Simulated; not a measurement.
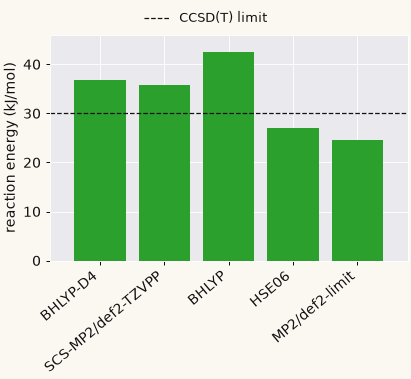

Electronic reaction energy of CH₅FOSi (OC[SiH2]F) + HCl (Cl) → CH₅ClOSi (OC[SiH2]Cl) + HF (F) (SMILES in brackets) at several levels (functionals in def2-TZVPP unless a basis is named), isolated molecules at PBE0-D4 triple-zeta geometries, minima by their frequencies, no zero-point or thermal terms. The line is frozen-core CCSD(T) at the basis limit (MP2 extrapolated from triple and quadruple zeta, plus CCSD(T) less MP2 in a smaller set). No dispersion term is added to BHLYP and HSE06. The distance of SCS-MP2/def2-TZVPP to the limit includes basis error. The limit lies 4.2 kJ/mol from CCSD(T)/def2-TZVPP, so the line itself is uncertain by a part of that.

### Which level comes closest to the line (CCSD(T) limit), and which misses most?

Closest HSE06 (27.0 kJ/mol), against 30.1 kJ/mol; farthest BHLYP (42.6 kJ/mol).

### Give the values.

```tsv
level	kJ/mol	less CCSD(T) limit
BHLYP-D4	36.8	6.7
SCS-MP2/def2-TZVPP	35.7	5.7
BHLYP	42.6	12.5
HSE06	27.0	−3.1
MP2/def2-limit	24.6	−5.4
CCSD(T) limit	30.1	0.0
```

Known limits of this run: one conformer of each flexible molecule.
